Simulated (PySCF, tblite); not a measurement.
# C₂H₅NO: Lewis adducts, NMR shifts

Aim: compute the Lewis adducts, NMR shifts of C₂H₅NO (`CNC=O`).

Programs: tblite 0.8.0 and PySCF 2.14.0, with routines of our own; each step states its level. All values are computed. Atoms count from 0.

## (1) The starting structure

9 atoms, charge 0, multiplicity 1; geometry from: start built from the parent or by distance geometry.

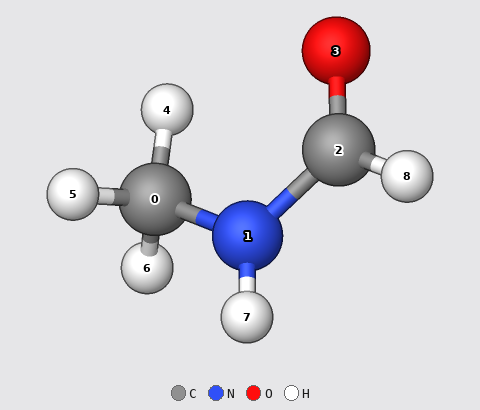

The starting geometry (carbon grey, nitrogen blue, oxygen red, hydrogen white).

## (2) Optimising the geometry with GFN2-xTB

Job settings and geometry (Å):

```
{"job": {"kind": "relax", "xc": "GFN2-xTB", "basis": "xTB"}, "charge": 0, "multiplicity": 1}
C     -1.084700     0.039300     0.049400
N      0.192700    -0.525200    -0.291000
C      1.362800     0.260300     0.050600
O      1.204400     1.417300     0.551300
H     -1.033400     1.064700     0.479200
H     -1.505900    -0.612900     0.859600
H     -1.708800    -0.000100    -0.861900
H      0.286300    -1.469900    -0.697900
H      2.313700    -0.161600    -0.189700
```

Started as:

```sh
$ OMP_NUM_THREADS=1 python redox_run.py task.json out
```

The driver reads the jobs from task.json and runs them one after another.

Standard output:

```text
step      E/eV     max force
  0    -375.27910    4.850
  1    -375.61118    4.243
  2    -375.71601    1.627
  3    -375.76464    0.692
  4    -375.79139    0.360
  5    -375.80223    0.473
  6    -375.81443    0.364
  7    -375.82273    0.201
  8    -375.82654    0.167
  9    -375.82834    0.136
 10    -375.82971    0.122
 11    -375.83083    0.110
 12    -375.83163    0.098
 13    -375.83224    0.077
 14    -375.83284    0.083
 15    -375.83342    0.068
 16    -375.83383    0.054
 17    -375.83411    0.048
 18    -375.83437    0.045
 19    -375.83461    0.046
 20    -375.83475    0.031
 21    -375.83481    0.016
 22    -375.83483    0.014
 23    -375.83485    0.011
 24    -375.83486    0.009
```

Step by step:

```csv
step,energy from step 0 (eV),largest force (eV/Å)
0,0.0000,4.8496
1,-0.3321,4.2430
2,-0.4369,1.6271
3,-0.4855,0.6917
4,-0.5123,0.3599
5,-0.5231,0.4730
6,-0.5353,0.3641
7,-0.5436,0.2010
8,-0.5474,0.1672
9,-0.5492,0.1357
10,-0.5506,0.1222
11,-0.5517,0.1096
12,-0.5525,0.0975
13,-0.5531,0.0772
14,-0.5537,0.0828
15,-0.5543,0.0684
16,-0.5547,0.0536
17,-0.5550,0.0485
18,-0.5553,0.0454
19,-0.5555,0.0463
20,-0.5556,0.0313
21,-0.5557,0.0160
22,-0.5557,0.0137
23,-0.5557,0.0110
24,-0.5558,0.0092
```

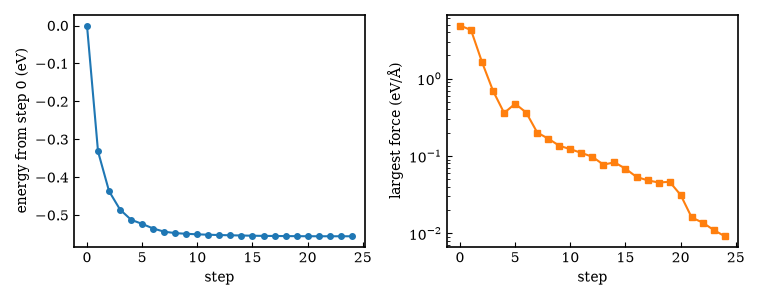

Energy and force, step by step.

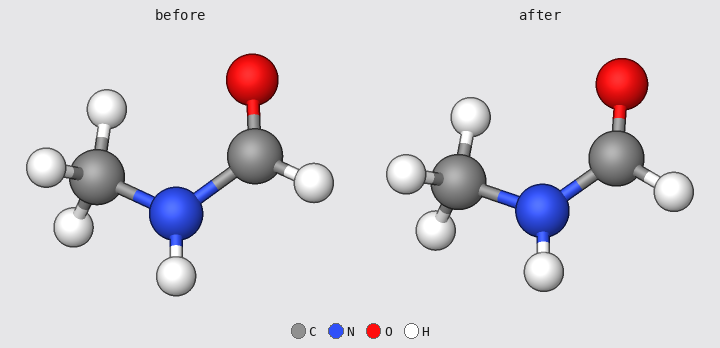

Before and after, at one scale.

Distances of close pairs at the start and the end, largest changes first:

| bond | before (Å) | after (Å) | change (Å) |
| --- | --- | --- | --- |
| N1–C2 | 1.450 | 1.345 | -0.105 |
| C2–O3 | 1.271 | 1.205 | -0.066 |
| C2–H8 | 1.068 | 1.107 | +0.039 |
| C0–H5 | 1.122 | 1.092 | -0.030 |
| N1–H7 | 1.033 | 1.007 | -0.026 |
| C0–H4 | 1.113 | 1.088 | -0.025 |
| C0–H6 | 1.105 | 1.091 | -0.014 |
| C0–N1 | 1.437 | 1.444 | +0.006 |

The final coordinates are the input of the step that follows.

## (3) Vibrational analysis with GFN2-xTB

Job settings and geometry (Å):

```
{"job": {"kind": "ir", "xc": "GFN2-xTB", "basis": "xTB"}, "charge": 0, "multiplicity": 1}
C     -1.106401    -0.002304     0.058774
N      0.234474    -0.450019    -0.234541
C      1.319160     0.293576     0.047718
O      1.304827     1.389408     0.547906
H     -1.032241     1.016684     0.434115
H     -1.569458    -0.633839     0.819503
H     -1.722444    -0.015487    -0.841383
H      0.343753    -1.364031    -0.642529
H      2.255453    -0.222000    -0.239921
```

Standard output:

```text
mode    cm-1     km/mol
  1     123.0      0.11
  2     273.7     11.49
  3     290.8     64.63
  4     509.6     55.40
  5     720.5      6.90
  6     923.3      9.14
  7     994.5     30.31
  8    1108.2     27.61
  9    1114.1      3.67
 10    1206.7     23.26
 11    1379.4      4.20
 12    1393.3      3.21
 13    1421.6     98.00
 14    1461.7     13.26
 15    1481.5     14.14
 16    1775.0    575.00
 17    2763.9    162.71
 18    2974.0     32.96
 19    2993.1     36.04
 20    3039.9      2.47
 21    3465.8      5.56
ZPE 187.896  H(298)-E 203.287  G(298)-E 116.829 kJ/mol  S 289.98 J/(mol K)
```

The strongest bands and the atoms that carry them (share of the mass-weighted mode):

```
cm⁻¹  km/mol                      atoms
 291    64.6  N1 35 %, C2 21 %, H8 20 %
 510    55.4                    H7 83 %
 994    30.3  C0 36 %, C2 20 %, N1 16 %
1422    98.0  N1 36 %, H7 22 %, C2 15 %
1775   575.0           C2 63 %, O3 33 %
2764   162.7                    H8 94 %
2974    33.0           H5 74 %, H6 18 %
2993    36.0           H6 75 %, H5 20 %
```

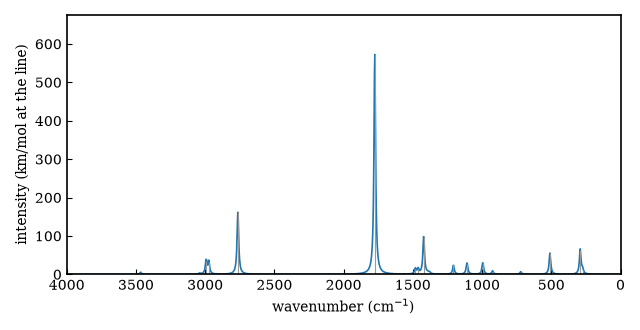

The infrared spectrum from these modes, unscaled. Lines are broadened to a width of 14 cm⁻¹ (Lorentzian).

## (4) Geometry optimisation at PBE0-D3(BJ)/ma-def2-SVP

Settings changed since step 3:

```diff
@@ -1,2 +1,2 @@
-{"job": {"kind": "ir", "xc": "GFN2-xTB", "basis": "xTB"}, "charge": 0, "multiplicity": 1}
+{"job": {"xc": "PBE0", "basis": "ma-def2-SVP", "d3": "d3bj", "grid": 1, "kind": "geom"}, "charge": 0, "multiplicity": 1}
 C     -1.106401    -0.002304     0.058774
```

Standard output:

```text
step   0  E = -208.82650261  max force = 0.013798
step   1  E = -208.82716672  max force = 0.003454
step   2  E = -208.82718670  max force = 0.000206
step   3  E = -208.82718819  max force = 0.000600
step   4  E = -208.82719060  max force = 0.000816
step   5  E = -208.82719192  max force = 0.000239
optimisation converged
```

It took 19 s on 1 thread of Arm Neoverse N1, shared host.

Relaxation path:

| step | energy from step 0 (eV) | largest force component (eV/Å) |
| --- | --- | --- |
| 0 | 0.0000 | 0.7095 |
| 1 | -0.0181 | 0.1776 |
| 2 | -0.0186 | 0.0106 |
| 3 | -0.0187 | 0.0309 |
| 4 | -0.0187 | 0.0420 |
| 5 | -0.0188 | 0.0123 |

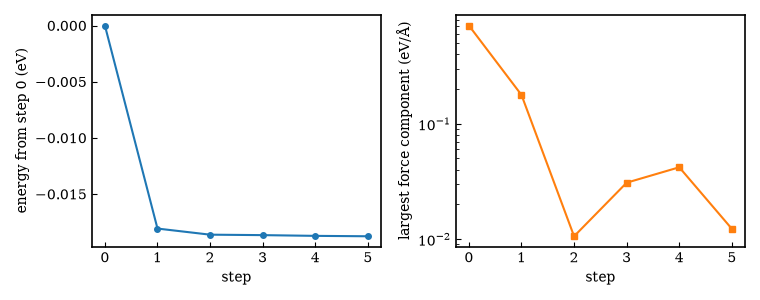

Energy and force, step by step.

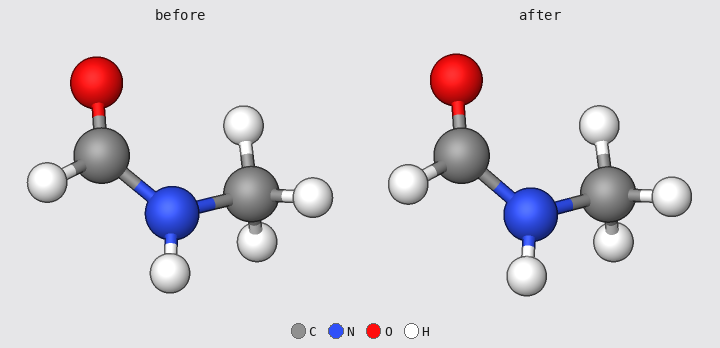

The geometry before (left) and after (right).

Distances of close pairs at the start and the end, largest changes first:

```
 bond  before (Å)  after (Å)  change (Å)
C0–H6       1.091      1.101      +0.010
N1–C2       1.345      1.355      +0.010
C0–H5       1.092      1.101      +0.010
C0–H4       1.088      1.097      +0.009
C2–H8       1.107      1.115      +0.008
C2–O3       1.205      1.211      +0.007
N1–H7       1.007      1.012      +0.005
C0–N1       1.444      1.441      -0.003
```

The final coordinates are the input of the step that follows.

| at the end point | value |
| --- | --- |
| point group (found at 0.08 Å tolerance) | Cs |
| rotational constants (GHz, main isotopes) | 20.101, 6.135, 4.846 |
| dipole moment (D) | 4.10 |

## (5) Harmonic vibrations (C₂H₅NO): PBE0-D3(BJ)/ma-def2-SVP

Job settings and geometry (Å):

```
{"job": {"xc": "PBE0", "basis": "ma-def2-SVP", "d3": "d3bj", "grid": 2, "kind": "hessian"}, "charge": 0, "multiplicity": 1}
C     -1.107113    -0.000432     0.120739
N      0.217323    -0.463312    -0.208417
C      1.330042     0.292873    -0.045638
O      1.352634     1.426325     0.381430
H     -1.019104     1.024956     0.501855
H     -1.570917    -0.626263     0.899326
H     -1.762429     0.008660    -0.764328
H      0.338186    -1.398821    -0.574157
H      2.254882    -0.248563    -0.354481
```

Standard output:

```text
coarse grid: 7424 points
cycle   1  E = -208.6726813710  dE =  5.242e-01  |g| = 7.569e-01  |ddm| = 3.068e+00
cycle   2  E = -208.0864436285  dE =  5.862e-01  |g| = 1.830e+00  |ddm| = 6.157e+00
cycle   3  E = -208.7931042670  dE = -7.067e-01  |g| = 1.090e-01  |ddm| = 5.368e+00
cycle   4  E = -208.7941059527  dE = -1.002e-03  |g| = 9.215e-02  |ddm| = 1.627e-01
cycle   5  E = -208.7959395053  dE = -1.834e-03  |g| = 1.079e-02  |ddm| = 7.812e-02
cycle   6  E = -208.7959631140  dE = -2.361e-05  |g| = 4.184e-03  |ddm| = 1.414e-02
cycle   7  E = -208.7959670115  dE = -3.897e-06  |g| = 9.078e-04  |ddm| = 5.929e-03
final grid: 71480 points
cycle   8  E = -208.8271621721  dE =  7.449e-07  |g| = 1.138e-02  |ddm| = 2.523e-02
cycle   9  E = -208.8270805920  dE =  8.158e-05  |g| = 2.315e-02  |ddm| = 3.640e-02
cycle  10  E = -208.8271882178  dE = -1.076e-04  |g| = 1.594e-03  |ddm| = 2.725e-02
cycle  11  E = -208.8271888184  dE = -6.006e-07  |g| = 9.819e-05  |ddm| = 1.716e-03
cycle  12  E = -208.8271888203  dE = -1.983e-09  |g| = 6.256e-05  |ddm| = 1.896e-04
cycle  13  E = -208.8271888212  dE = -8.440e-10  |g| = 1.515e-05  |ddm| = 6.150e-05
cycle  14  E = -208.8271888212  dE = -4.485e-11  |g| = 5.086e-06  |ddm| = 2.851e-05
converged SCF energy = -208.8271888212

mode    cm-1
  1      45.7
  2     297.1
  3     310.0
  4     568.4
  5     776.9
  6     991.8
  7    1027.4
  8    1142.1
  9    1154.1
 10    1245.3
 11    1415.2
 12    1423.7
 13    1470.9
 14    1473.8
 15    1567.4
 16    1840.2
 17    2986.4
 18    3055.2
 19    3137.8
 20    3190.3
 21    3676.8
ZPE 196.165  H(298)-E 211.582  G(298)-E 124.768 kJ/mol  S 291.17 J/(mol K)
```

It took 1.9 min on 1 thread of Arm Neoverse N1, shared host; peak memory 1.4 GiB.

Zero-point energy 196.16 kJ/mol (xTB gave 187.90).

## (6) Single point (C2H5NO): wB97X-D3(BJ)/ma-def2-TZVP

Geometry: PBE0-D3(BJ)/ma-def2-SVP.

Settings changed since step 5:

```diff
@@ -1,2 +1,2 @@
-{"job": {"xc": "PBE0", "basis": "ma-def2-SVP", "d3": "d3bj", "grid": 2, "kind": "hessian"}, "charge": 0, "multiplicity": 1}
+{"job": {"kind": "sp", "xc": "wB97X", "basis": "ma-def2-TZVP", "d3": "d3bj", "grid": 2}, "charge": 0, "multiplicity": 1}
 C     -1.107113    -0.000432     0.120739
```

Standard output:

```text
coarse grid: 7424 points
cycle   1  E = -209.2177697319  dE =  6.525e-01  |g| = 8.433e-01  |ddm| = 2.038e+00
cycle   2  E = -209.0668341304  dE =  1.509e-01  |g| = 1.295e+00  |ddm| = 1.677e+00
cycle   3  E = -209.3640799824  dE = -2.972e-01  |g| = 5.871e-02  |ddm| = 1.045e+00
cycle   4  E = -209.3646650181  dE = -5.850e-04  |g| = 4.188e-02  |ddm| = 6.589e-02
cycle   5  E = -209.3650115484  dE = -3.465e-04  |g| = 7.016e-03  |ddm| = 2.966e-02
cycle   6  E = -209.3650372520  dE = -2.570e-05  |g| = 2.490e-03  |ddm| = 1.500e-02
cycle   7  E = -209.3650413688  dE = -4.117e-06  |g| = 9.121e-04  |ddm| = 7.897e-03
final grid: 71480 points
cycle   8  E = -209.3572283604  dE = -2.988e-05  |g| = 4.434e-03  |ddm| = 2.734e-02
cycle   9  E = -209.3572264431  dE =  1.917e-06  |g| = 5.738e-03  |ddm| = 4.989e-03
cycle  10  E = -209.3572318547  dE = -5.412e-06  |g| = 3.354e-04  |ddm| = 3.275e-03
cycle  11  E = -209.3572318945  dE = -3.979e-08  |g| = 1.839e-04  |ddm| = 4.723e-04
cycle  12  E = -209.3572319040  dE = -9.572e-09  |g| = 4.492e-05  |ddm| = 1.975e-04
converged SCF energy = -209.3572319040
```

Wall time 6.6 s (1 thread of Arm Neoverse N1, shared host); peak memory 0.71 GiB.

## (7) Optimising the geometry with GFN2-xTB

This step treats C₂H₆NO−, `CNC[O-]`.

Job settings and geometry (Å):

```
{"job": {"kind": "relax", "xc": "GFN2-xTB", "basis": "xTB"}, "charge": -1, "multiplicity": 1}
C     -1.090900    -0.006500     0.115500
N      0.206600    -0.454700    -0.231400
C      1.347500     0.285300    -0.042400
O      1.350100     1.440900     0.360800
H     -1.022300     1.021100     0.513200
H     -1.581900    -0.628000     0.890500
H     -1.762000     0.014500    -0.775300
H      0.349600    -1.389800    -0.569100
H      2.263900    -0.255400    -0.355700
H      1.330900    -0.204200     0.945000
```

Standard output:

```text
step      E/eV     max force
  0    -390.69248    8.541
  1    -392.41555    4.164
  2    -393.19724    2.728
  3    -393.58438    1.036
  4    -393.66264    0.951
  5    -393.74051    0.607
  6    -393.75210    0.532
  7    -393.76673    0.329
  8    -393.77585    0.312
  9    -393.78519    0.287
 10    -393.79053    0.200
 11    -393.79351    0.157
 12    -393.79601    0.143
 13    -393.79923    0.183
 14    -393.80293    0.201
 15    -393.80609    0.146
 16    -393.80821    0.130
 17    -393.80980    0.133
 18    -393.81150    0.115
 19    -393.81311    0.108
 20    -393.81440    0.105
 21    -393.81570    0.131
 22    -393.81737    0.147
 23    -393.81925    0.133
 24    -393.82076    0.105
 25    -393.82161    0.068
 26    -393.82214    0.077
 27    -393.82277    0.087
 28    -393.82351    0.080
 29    -393.82417    0.072
 30    -393.82477    0.087
 31    -393.82549    0.098
 32    -393.82652    0.092
 33    -393.82784    0.103
 34    -393.82910    0.080
 35    -393.82990    0.054
 36    -393.83025    0.051
 37    -393.83049    0.046
 38    -393.83076    0.038
 39    -393.83099    0.035
 40    -393.83112    0.022
 41    -393.83116    0.013
 42    -393.83119    0.013
 43    -393.83120    0.010
 44    -393.83122    0.010
```

Step by step: (not every step is listed)

```csv
step,energy from step 0 (eV),largest force (eV/Å)
0,0.0000,8.5414
1,-1.7231,4.1642
2,-2.5048,2.7280
3,-2.8919,1.0358
4,-2.9702,0.9512
5,-3.0480,0.6066
6,-3.0596,0.5319
7,-3.0743,0.3288
8,-3.0834,0.3120
11,-3.1010,0.1570
14,-3.1105,0.2006
17,-3.1173,0.1326
20,-3.1219,0.1050
23,-3.1268,0.1325
26,-3.1297,0.0769
29,-3.1317,0.0720
32,-3.1340,0.0921
35,-3.1374,0.0544
38,-3.1383,0.0384
39,-3.1385,0.0349
40,-3.1386,0.0220
41,-3.1387,0.0134
42,-3.1387,0.0128
43,-3.1387,0.0102
44,-3.1387,0.0103
```

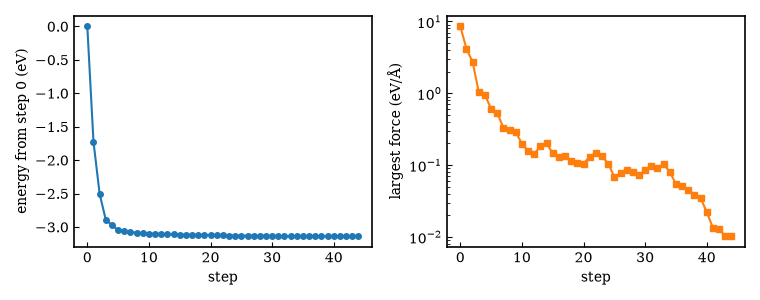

Energy and force, step by step.

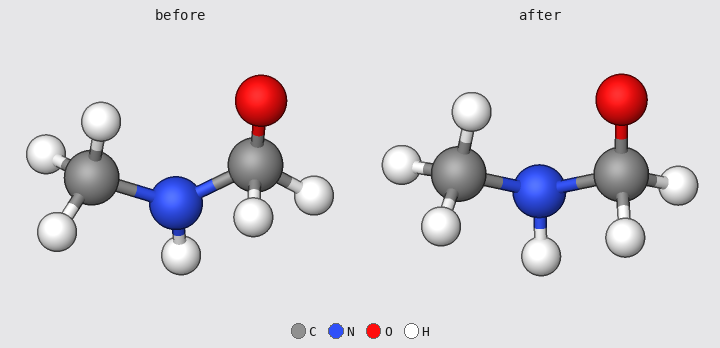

The geometry before (left) and after (right).

Distances of close pairs at the start and the end, largest changes first:

```csv
bond,before (Å),after (Å),change (Å)
N1–C2,1.373,1.531,+0.158
C2–H9,1.102,1.177,+0.075
C2–O3,1.224,1.274,+0.050
C2–H8,1.109,1.150,+0.041
C0–N1,1.416,1.440,+0.024
C0–H6,1.116,1.098,-0.018
N1–H7,1.004,1.021,+0.016
C0–H4,1.104,1.092,-0.012
```

The next job starts from the end point, and lists it.

[end of part 1 of 3]
